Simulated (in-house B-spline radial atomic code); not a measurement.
The americium ion Am³⁺; electrons: [Rn] 5f6 (high spin). All runs are scalar-relativistic, spin-polarised and spherical, computed with an in-house B-spline radial code (spin-free X2C). Hartree-Fock is the average over the configuration. Wanted, and plotted below: the eigenvalue (eV) of the 6p up orbital by 5 methods.

The deepest is Hartree-Fock (−56.8) and the shallowest exchange-only LDA (−48.8), a spread of 7.97 eV. In order (eV): Hartree-Fock (−56.8), r2SCAN (−50.7), BP86 (−50.0), RPBE (−49.9), exchange-only LDA (−48.8). On the whole, exact exchange removes self-interaction and deepens occupied levels.

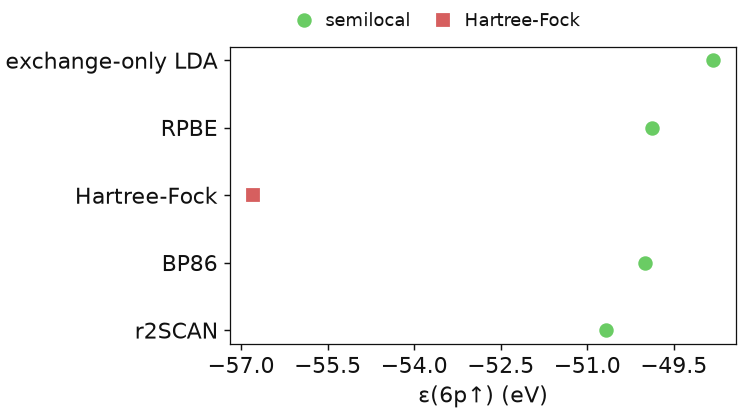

Timing: 5 timed runs behind this needed 0.28 to 0.32 s of wall time each (median 0.29 s), on one thread (processor not recorded).
